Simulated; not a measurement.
**B2AsN (ordered alloy on zincblende lattice): optics runs under varied settings**

Aim: run 4 optics inputs for B2AsN (ordered alloy on zincblende lattice) as typed, and read from each log whether it ends well.

Program: an electronic-structure code. Level of theory: plane waves, PAW; the settings change from run to run, as each input shows. These are calculated values, not measurements.

## Step 1: The structure to begin with

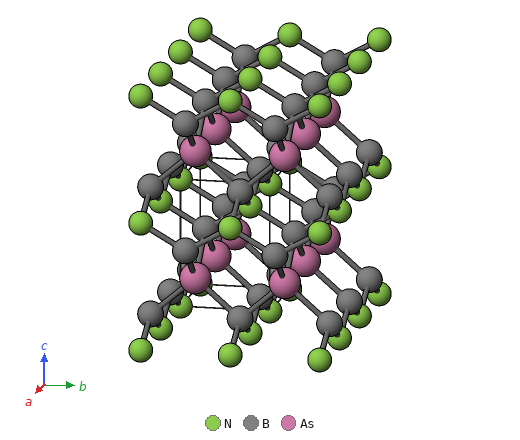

The starting structure, seen slightly off an axis (nitrogen green, boron grey, arsenic pink). 3×2×2 cells are drawn. Atoms on the faces are drawn again on the opposite ones.

Coordinates:

```
N B As
1.0
     2.98865    0.00000    0.00000
     0.00000    2.98865    0.00000
     0.00000    0.00000    4.27447
N B As
1 2 1
Direct
  0.00000 0.00000 0.00000
  0.00000 0.50000 0.80135
  0.50000 0.00000 0.19865
  0.50000 0.50000 0.50000
```

Cell and atoms come from an earlier r2SCAN relaxation.

For scale, an earlier run with the standard settings (PBE, 6×6×4, gaussian width 0.1 eV, scissors 0 eV) gave tallest peak of ε₂: 16.0 at 6.70 eV.

## Step 2: Run 1

The input, input.yaml:

```yaml
crystal:
  lattice:
    - [2.9886495489, 0.0, 0.0]
    - [0.0, 2.9886495489, 0.0]
    - [0.0, 0.0, 4.2744726806]
  atoms:
    - { symbol: "N", position: [0.0, 0.0, 0.0] }
    - { symbol: B, position: [0.0, 0.5, 0.8013540275] }
    - { symbol: As, position: [0.5, 0.5, 0.5] }
    - { symbol: B, position: [0.5, 0.0, 0.1986459725] }
kpoints:
  mp_grid: { grid: [6, 6, 4] }
hamiltonian:
  xc: pbesol
scf:
  occupations: { method: fermi_dirac, width: 0.02 }
output:
  optics:
    e_range: [0, 6]
    de: 0.1
    sigma: 5
    scissors: 0
    scheme: gaussian
    drude_damping: 0.05
    bands: auto
```

On the command line:

```
> dft run input.yaml --threads 4 --pin off --max-ram 3686MiB --backend cpu --events-out ev --progress --plain --runs-dir out
```

Log:

```text
Warning: RAYON_NUM_THREADS=4 ignored (pool sized by the plan → 4); use --threads N
Engine: dft, aarch64-unknown-linux-gnu
Pseudopotentials: kind: paw
Pseudopotential: N, paw, valence charge 5, recommended cutoff 420 eV (normal), N.paw
Pseudopotential: B, paw, valence charge 3, recommended cutoff 420 eV (normal), B.paw
Pseudopotential: As, paw, valence charge 15, recommended cutoff 420 eV (normal), As.paw
Functional definition: PBEsol
  exchange = pbesol_x
  correlation = pbesol_c
Crystal: 4 atoms, lattice volume = 38.180 Å³
Basis set: ecut = 420 eV, 715 PW (Γ)
Bands: 17, of which v1, the nominal top of the filled ones, is band 13 counted from 1 (12 counted from 0)
Symmetry: 8 space group operations
Space group: P-4m2 (ITA 115), of the structure as read, at distance tolerance 3.4e-5 Å
k-points: 30 of 144 (time reversal used)
Non-local potential: N, projectors of the file, l = 0: 2, l = 1: 2, l = 2: 1
Non-local potential: B, projectors of the file, l = 0: 2, l = 1: 2, l = 2: 1
Non-local potential: As, projectors of the file, l = 0: 2, l = 1: 2, l = 2: 3, l = 3: 1
PAW form: soft (Blöchl's): semilocal exchange-correlation on the pseudo side does not see the compensation charge
PAW frozen core: N, regenerated for the run's functional, and the local potential with it (the file was generated under x = pbe(κ = 0.804, μ = 0.2195149727645171), c = pbe(β = 0.06672455060314922))
PAW frozen core: B, regenerated for the run's functional, and the local potential with it (the file was generated under x = pbe(κ = 0.804, μ = 0.2195149727645171), c = pbe(β = 0.06672455060314922))
PAW frozen core: As, regenerated for the run's functional, and the local potential with it (the file was generated under x = pbe(κ = 0.804, μ = 0.2195149727645171), c = pbe(β = 0.06672455060314922))
PAW one-centre angular grid: N, 110 points (default); XC on 64 Gauss nodes
PAW one-centre angular grid: B, 110 points (default); XC on 64 Gauss nodes
PAW one-centre angular grid: As, 590 points (default); XC on 64 Gauss nodes
Initial density: superposition of atomic densities (neutral atoms: chi_scale 0, normalization atom), corrected by the library's trained network
Initial wavefunctions: pseudopotential atomic-orbital guess
Functional: x = pbesol(κ = 0.804, μ = 0.12345679012345678), c = pbesol(β = 0.046)
SCF iter   1: F=—  HF=-5496.754845 eV  |F-HF|=—  |Δ(HF+E_count)|=         —  Δρ=9.74e-3  dr2=3.37e-2  ethr=1.77e-3  ⟨swp⟩=5.9  Hψ=2484  notcnv=0
preconditioner: auto → none  [insulator: Δε(μ)=0.494 eV  Ē_g=12.463 eV  σ=0.020 eV  W_gap=0.50  n_scr=6 (ndim 8)  ℏωp=24.0 eV  f_vac=0.000  D(μ)=0.35/eV (n_scr^D=0)  ε∞_Penn≈4.7]
SCF iter   2: F=—  HF=-5496.745215 eV  |F-HF|=—  |Δ(HF+E_count)|=   9.63e-3  Δρ=2.63e-3  dr2=2.13e-3  ethr=1.30e-4  ⟨swp⟩=2.1  Hψ=890  notcnv=0
SCF iter   3: F=—  HF=-5496.744720 eV  |F-HF|=—  |Δ(HF+E_count)|=   4.94e-4  Δρ=6.42e-4  dr2=8.24e-5  ethr=8.19e-6  ⟨swp⟩=2.5  Hψ=930  notcnv=0
SCF iter   4: F=—  HF=-5496.744732 eV  |F-HF|=—  |Δ(HF+E_count)|=   1.18e-5  Δρ=1.45e-4  dr2=4.06e-6  ethr=3.17e-7  ⟨swp⟩=2.0  Hψ=896  notcnv=0
SCF iter   5: F=—  HF=-5496.744732 eV  |F-HF|=—  |Δ(HF+E_count)|=   6.03e-7  Δρ=3.75e-5  dr2=2.79e-7  ethr=1.56e-8  ⟨swp⟩=2.0  Hψ=901  notcnv=0
SCF iter   6: F=—  HF=-5496.744731 eV  |F-HF|=—  |Δ(HF+E_count)|=   1.80e-7  Δρ=6.81e-6  dr2=6.46e-9  ethr=1.07e-9  ⟨swp⟩=2.0  Hψ=901  notcnv=0
SCF iter   7: F=—  HF=-5496.744731 eV  |F-HF|=—  |Δ(HF+E_count)|=   6.41e-9  Δρ=1.08e-6  dr2=2.08e-10  ethr=2.48e-11  ⟨swp⟩=2.0  Hψ=734  notcnv=0
SCF iter   8: F=-5496.744731 eV  HF=-5496.744731 eV  |F-HF|=0.00e0  |Δ(HF+E_count)|=  8.37e-11  Δρ=1.71e-7  dr2=5.39e-12  ethr=1.00e-12  ⟨swp⟩=3.0  Hψ=1327  notcnv=0
SCF 1 converged in 8 iterations: F = -5496.744731 eV  dr2 = 5.39e-12
NSCF: frozen V_eff on 30 k-points
Optics k sum: 0 of 30 k-points
[...]
output.optics: what the bands over the 87 summed would add to eps1, eps2 and the energy-loss function is held between a lower and an upper bound (3 Lanczos steps). eps1, eps2 and their loss function (loss_summed_bands) are given on every row as the summed bands alone make them. Along an axis, on a row where the two bounds hold the loss function to about 1 % of the greater of itself and 0.5 % of |1/eps|, its cell (loss_completed) is given, with the completed eps1 and eps2 that it is formed of (a cell that is left empty reads nan in the table and null in the record). The two bounds hold it so along every axis on all 60 rows up to 6.000 eV. The run works to bound the rows up to 39.836 eV and no higher ones: a peak of the loss function over that energy may be left empty with no warning. To have the run work for it, set output.optics.bands.spectra_wanted_up_to to a higher energy. perfect_screening_sum, loss_f_sum_n_eff and, beside carriers, perfect_screening_limit are those of loss_summed_bands: over the bounded function the two sums would run over rows that are not all bounded, and lack what the bands left out lay past the top of the energy grid. Bounded is said of the bands left out alone, which are those that the basis at basis.ecutwfc holds: it says nothing of that cutoff, of the k-point mesh, of what the sum inside its cells errs by (eps2_relative_error), of the factors of all_electron_strengths, nor of how far the SCF is converged. The bands left out are taken at the k-points, and what their mean over the points' cells stands off that by is in neither bound: the run's estimate of it, which the test of a row counts in, is 0.00 % of |eps| at the most among the values given; where the mean stood off by over 0.5 % the points' spread read 0.1 to 3 times that
SCF converged after 8 iterations
Free energy (F): -5496.744731 eV
Harris-Foulkes:  -5496.744731 eV  (|F-HF|=0.00e0)
Internal energy: -5496.744327 eV  (E = F + TS)
E sigma→0 (E₀):  -5496.744529 eV
Entropy (-TS):   -0.000405 eV (-0.101 meV/atom)
Fermi energy:    12.432293 eV
--- Per-component energies (eV) ---
  E_band       = -166.158314
  E_kinetic    = 331.389320
  E_local      = -1864.972397  (includes V_loc(G=0)·N_el)
  E_nonlocal   = -600.421753
  E_hartree    = 996.958298
  E_xc         = -202.551785
  E_vxc        = -232.085772  (∫ρ·V_xc dr)
  E_paw        = -2066.619354  (= ΣΔE_a)
  E_vpaw       = 206.015591  (= ΣTr[D̂ρ^β])
  E_aug_tail   = 0.000087  (compensation charges beyond the density's cutoff)
  E_ewald      = -2091.550692
  E_core_change = 1.023949  (= ΣΔE_core)
  E_smearing   = -0.000405  (= −TS)
  E_closure    = 0.000000  (closes the sum)
  Σ components = -5496.744731   (vs F -5496.744731, Δ=0.00e0)
--- Band table (eV; the first three rows and the last of 30) ---
  k-point 0: bands = ["-23.4036", "-23.3484", "-23.3484", "-23.3392", "-23.3299", "-6.5174", "-1.2980", "2.7005", "6.1005", "6.1005", "11.1217", "12.3235", "12.4319", "12.4319", "15.1336", "16.4807", "16.4969"]
  k-point 1: bands = ["-23.4036", "-23.3485", "-23.3485", "-23.3392", "-23.3294", "-6.2503", "-2.3793", "4.2413", "6.2773", "6.2773", "9.7013", "11.5548", "11.5548", "12.9216", "15.3813", "16.5160", "17.7249"]
  k-point 2: bands = ["-23.4036", "-23.3486", "-23.3486", "-23.3391", "-23.3290", "-5.8766", "-3.3028", "6.2676", "6.4842", "6.4842", "7.8308", "10.8500", "10.8500", "13.3351", "15.1267", "18.0306", "18.9879"]
  k-point 29: bands = ["-23.3640", "-23.3617", "-23.3617", "-23.3366", "-23.3080", "-3.8060", "1.6424", "3.2115", "3.2115", "5.4414", "5.4414", "5.5234", "5.7703", "16.8545", "17.8898", "17.8898", "19.3079"]
```

Wall time 82 s (4 threads of Arm Neoverse V2, shared host); peak memory 0.58 GiB.

optics.tsv begins:

```
# eps2_relative_error = 0.0000
# drude_weight_relative_error = 0.1427
# drude_damping_ev = 5e-2
# drude_plasma_energy_squared_ev2(xx yy zz xy xz yz) = 0.124902 0.124902 0.061134 0.000000 -0.000000 0.000000
# drude_plasma_energy_ev(xx yy zz) = 0.353414 0.353414 0.247254
# f_sum_n_eff(xx yy zz) = 19.032840 19.032840 19.025961 of n_electrons = 26.000000
# n_bands = 87
# n_bands_set_by = photon_energy
# valid_up_to_ev = 58.391184
```

The dielectric function from optics.tsv (yy equals xx), one row in 2:

```csv
E (eV),ε₂ xx,ε₂ zz,ε₁ xx,ε₁ zz
0.10,5.12,2.58,-0.41,4.88
0.30,0.60,0.51,8.22,9.10
0.50,0.68,0.69,9.07,9.51
0.70,0.90,0.94,9.29,9.61
0.90,1.14,1.20,9.36,9.62
1.10,1.39,1.46,9.38,9.61
1.30,1.64,1.73,9.36,9.58
1.50,1.90,1.99,9.33,9.54
1.70,2.15,2.26,9.29,9.48
1.90,2.40,2.53,9.23,9.41
2.10,2.66,2.79,9.16,9.33
2.30,2.91,3.06,9.08,9.24
2.50,3.16,3.32,8.99,9.14
2.70,3.42,3.59,8.89,9.03
2.90,3.67,3.85,8.78,8.91
3.10,3.92,4.11,8.66,8.77
3.30,4.16,4.37,8.53,8.63
3.50,4.40,4.62,8.38,8.47
3.70,4.64,4.87,8.23,8.29
3.90,4.88,5.11,8.06,8.11
4.10,5.11,5.34,7.88,7.91
4.30,5.33,5.57,7.69,7.71
4.50,5.54,5.79,7.49,7.49
4.70,5.75,6.00,7.28,7.25
4.90,5.95,6.20,7.05,7.01
5.10,6.14,6.39,6.82,6.76
5.30,6.32,6.56,6.57,6.49
5.50,6.48,6.72,6.32,6.22
5.70,6.64,6.87,6.06,5.94
5.90,6.78,7.01,5.79,5.65
```

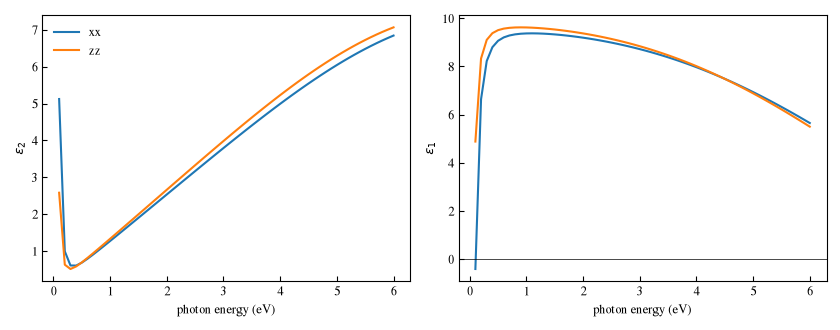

Imaginary (left) and real part (right) of the dielectric function.

What is wrong: No error, yet the numbers are spoiled by the input. A broadening of 5 eV washes out every line. Cure: take about 0.1 eV.

## Step 3: Run 2

input.yaml: that of step 2 with these lines changed.

```diff
@@ -11,5 +11,5 @@
 kpoints:
-  mp_grid: { grid: [6, 6, 4] }
+  mp_grid: { grid: [8, 8, 6] }
 hamiltonian:
-  xc: pbesol
+  xc: pbe
 scf:
@@ -18,8 +18,8 @@
   optics:
-    e_range: [0, 6]
-    de: 0.1
-    sigma: 5
+    e_range: [0.5, 15]
+    de: 0.05
+    sigma: 0.15
     scissors: 0
-    scheme: gaussian
-    drude_damping: 0.05
+    scheme: fermi_dirac
+    drude_damping: 0.2
     bands: auto
```

On the command line:

```
> dft run input.yaml --threads 4 --pin off --max-ram 3686MiB --backend cpu --events-out ev --progress --plain --runs-dir out
```

Log:

```text
Warning: RAYON_NUM_THREADS=4 ignored (pool sized by the plan → 4); use --threads N
[... 5 set-up lines as earlier in the session ...]
Functional definition: PBE
  parameter kappa = 0.804
  parameter beta = 0.06672455060314922
  exchange = pbe_x(kappa = kappa, mu = beta*pi^2/3)
  correlation = pbe_c(beta = beta)
Crystal: 4 atoms, lattice volume = 38.180 Å³
Basis set: ecut = 420 eV, 715 PW (Γ)
Bands: 17, of which v1, the nominal top of the filled ones, is band 13 counted from 1 (12 counted from 0)
[... 2 set-up lines as earlier in the session ...]
k-points: 60 of 384 (time reversal used)
[... 9 set-up lines as earlier in the session ...]
Functional: x = pbe(κ = 0.804, μ = 0.2195149727645171), c = pbe(β = 0.06672455060314922)
SCF iter   1: F=—  HF=-5551.510788 eV  |F-HF|=—  |Δ(HF+E_count)|=         —  Δρ=6.45e-3  dr2=1.50e-2  ethr=1.77e-3  ⟨swp⟩=6.0  Hψ=5004  notcnv=0
preconditioner: auto → none  [insulator: Δε(μ)=0.327 eV  Ē_g=12.525 eV  σ=0.020 eV  W_gap=0.59  n_scr=6 (ndim 8)  ℏωp=24.0 eV  f_vac=0.000  D(μ)=0.17/eV (n_scr^D=0)  ε∞_Penn≈4.7]
SCF iter   2: F=—  HF=-5551.507184 eV  |F-HF|=—  |Δ(HF+E_count)|=   3.60e-3  Δρ=2.41e-3  dr2=1.62e-3  ethr=5.75e-5  ⟨swp⟩=2.6  Hψ=2018  notcnv=0
SCF iter   3: F=—  HF=-5551.507261 eV  |F-HF|=—  |Δ(HF+E_count)|=   7.70e-5  Δρ=5.53e-4  dr2=6.19e-5  ethr=6.24e-6  ⟨swp⟩=2.5  Hψ=1864  notcnv=0
SCF iter   4: F=—  HF=-5551.507295 eV  |F-HF|=—  |Δ(HF+E_count)|=   3.42e-5  Δρ=1.49e-4  dr2=4.71e-6  ethr=2.38e-7  ⟨swp⟩=2.0  Hψ=1801  notcnv=0
SCF iter   5: F=—  HF=-5551.507298 eV  |F-HF|=—  |Δ(HF+E_count)|=   3.11e-6  Δρ=4.09e-5  dr2=3.61e-7  ethr=1.81e-8  ⟨swp⟩=2.0  Hψ=1801  notcnv=0
SCF iter   6: F=—  HF=-5551.507299 eV  |F-HF|=—  |Δ(HF+E_count)|=   5.78e-7  Δρ=4.97e-6  dr2=4.77e-9  ethr=1.39e-9  ⟨swp⟩=2.0  Hψ=1776  notcnv=0
SCF iter   7: F=—  HF=-5551.507299 eV  |F-HF|=—  |Δ(HF+E_count)|=   7.38e-9  Δρ=9.64e-7  dr2=2.29e-10  ethr=1.84e-11  ⟨swp⟩=2.0  Hψ=1786  notcnv=0
SCF iter   8: F=-5551.507299 eV  HF=-5551.507299 eV  |F-HF|=1.82e-12  |Δ(HF+E_count)|=  2.05e-10  Δρ=1.20e-7  dr2=3.55e-12  ethr=1.00e-12  ⟨swp⟩=2.0  Hψ=2987  notcnv=0
SCF 1 converged in 8 iterations: F = -5551.507299 eV  dr2 = 3.55e-12
NSCF: frozen V_eff on 60 k-points
Optics k sum: 0 of 60 k-points
[...]
output.optics: what the bands over the 59 summed would add to eps1, eps2 and the energy-loss function is held between a lower and an upper bound (4 Lanczos steps). eps1, eps2 and their loss function (loss_summed_bands) are given on every row as the summed bands alone make them. Along an axis, on a row where the two bounds hold the loss function to about 1 % of the greater of itself and 0.5 % of |1/eps|, its cell (loss_completed) is given, with the completed eps1 and eps2 that it is formed of (a cell that is left empty reads nan in the table and null in the record). The two bounds hold it so along every axis on all 291 rows up to 15.000 eV. The run works to bound the rows up to 39.836 eV and no higher ones: a peak of the loss function over that energy may be left empty with no warning. To have the run work for it, set output.optics.bands.spectra_wanted_up_to to a higher energy. perfect_screening_sum, loss_f_sum_n_eff and, beside carriers, perfect_screening_limit are those of loss_summed_bands: over the bounded function the two sums would run over rows that are not all bounded, and lack what the bands left out lay past the top of the energy grid. Bounded is said of the bands left out alone, which are those that the basis at basis.ecutwfc holds: it says nothing of that cutoff, of the k-point mesh, of what the sum inside its cells errs by (eps2_relative_error), of the factors of all_electron_strengths, nor of how far the SCF is converged. The bands left out are taken at the k-points, and what their mean over the points' cells stands off that by is in neither bound: the run's estimate of it, which the test of a row counts in, is 0.00 % of |eps| at the most among the values given; where the mean stood off by over 0.5 % the points' spread read 0.1 to 3 times that
SCF converged after 8 iterations
Free energy (F): -5551.507299 eV
Harris-Foulkes:  -5551.507299 eV  (|F-HF|=1.82e-12)
Internal energy: -5551.507077 eV  (E = F + TS)
E sigma→0 (E₀):  -5551.507188 eV
Entropy (-TS):   -0.000222 eV (-0.056 meV/atom)
Fermi energy:    12.521222 eV
--- Per-component energies (eV) ---
  E_band       = -163.727339
  E_kinetic    = 332.344082
  E_local      = -1863.519107  (includes V_loc(G=0)·N_el)
  E_nonlocal   = -602.806293
  E_hartree    = 997.891201
  E_xc         = -204.073603
  E_vxc        = -232.812307  (∫ρ·V_xc dr)
  E_paw        = -2119.792755  (= ΣΔE_a)
  E_vpaw       = 207.283876  (= ΣTr[D̂ρ^β])
  E_aug_tail   = 0.000091  (compensation charges beyond the density's cutoff)
  E_ewald      = -2091.550692
  E_smearing   = -0.000222  (= −TS)
  E_closure    = 0.000000  (closes the sum)
  Σ components = -5551.507299   (vs F -5551.507299, Δ=0.00e0)
--- Band table (eV; the first three rows and the last of 60) ---
  k-point 0: bands = ["-23.3143", "-23.2562", "-23.2562", "-23.2508", "-23.2373", "-6.4381", "-1.2143", "2.7984", "6.2045", "6.2045", "11.1949", "12.4935", "12.5105", "12.5105", "15.3068", "16.5874", "16.6061"]
  k-point 1: bands = ["-23.3143", "-23.2563", "-23.2563", "-23.2508", "-23.2371", "-6.3156", "-1.7893", "3.5776", "6.2891", "6.2891", "10.4514", "12.0428", "12.0428", "12.8475", "15.4731", "16.5295", "17.2346"]
  k-point 2: bands = ["-23.3143", "-23.2564", "-23.2564", "-23.2508", "-23.2366", "-6.0139", "-2.7324", "5.1390", "6.4784", "6.4784", "9.0406", "11.2828", "11.2828", "13.2876", "15.4342", "17.1091", "18.4212"]
  k-point 59: bands = ["-23.2754", "-23.2694", "-23.2694", "-23.2476", "-23.2155", "-3.7775", "1.7462", "3.2959", "3.2959", "5.5681", "5.5681", "5.6600", "5.9030", "17.0433", "18.0308", "18.0308", "19.4275"]
```

It took 99 s on 4 threads of Arm Neoverse V2, shared host; peak memory 0.82 GiB.

From the head of optics.tsv:

```
# eps2_relative_error = 0.0002
# drude_weight_relative_error = 0.0477
# drude_damping_ev = 2e-1
# drude_plasma_energy_squared_ev2(xx yy zz xy xz yz) = 0.051474 0.051474 0.025056 0.000000 -0.000000 0.000000
# drude_plasma_energy_ev(xx yy zz) = 0.226880 0.226880 0.158292
# f_sum_n_eff(xx yy zz) = 16.950234 16.950234 16.950182 of n_electrons = 26.000000
# n_bands = 59
# n_bands_set_by = photon_energy
# valid_up_to_ev = 50.854109
```

The dielectric function from optics.tsv (yy equals xx), one row in 19 (narrow peaks fall between the rows):

```
E (eV)  ε₂ xx  ε₂ zz  ε₁ xx  ε₁ zz
  0.50   1.78   0.26   9.28   8.64
  1.45   1.32   0.52   8.93   9.22
  2.40   1.90   0.83   9.16   9.44
  3.35   1.74   1.01   8.97  10.79
  4.30   2.16   3.48  12.16  14.19
  5.25   7.97  10.20  12.84  14.49
  6.20  12.24  16.79   9.90   8.47
  7.15  14.52  13.40   4.71  -0.86
  8.10  13.54   9.91  -1.41  -0.59
  9.05   8.99   8.78  -3.54  -1.67
 10.00   6.75   7.45  -3.61  -4.15
 10.95   4.67   4.19  -3.96  -4.08
 11.90   3.10   2.94  -3.33  -3.69
 12.85   2.08   1.53  -2.72  -2.88
 13.80   1.54   1.06  -1.85  -1.88
 14.75   1.40   0.89  -1.56  -1.19
```

Tallest peaks of ε₂ (mean of the periodic axes): 15.0 at 6.70 eV.

(Continued in part 2 of 2.)
